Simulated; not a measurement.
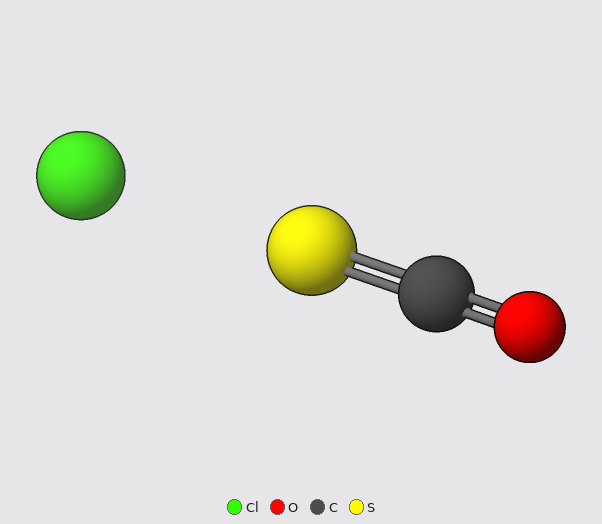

Charge −1, singlet. The geometry was computed by an optimisation with PBE-D4/def2-SVPD. No frequency run is at hand to confirm it as a minimum.

Draw it as a skeletal formula.

SMILES: O=C=S.[Cl-]

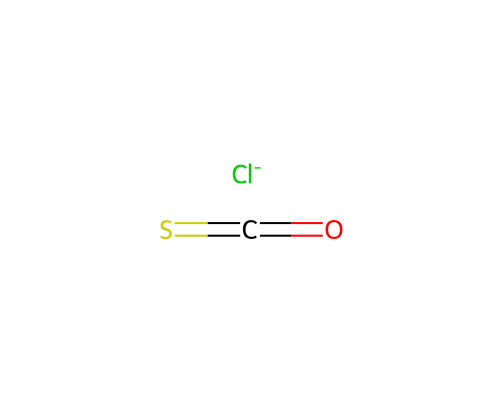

Run time: the calculation behind this (4 atoms in its input) took 9 s of wall time on 2 threads of Arm Neoverse V2. The host was shared, so the time is rough. The program was a development build.
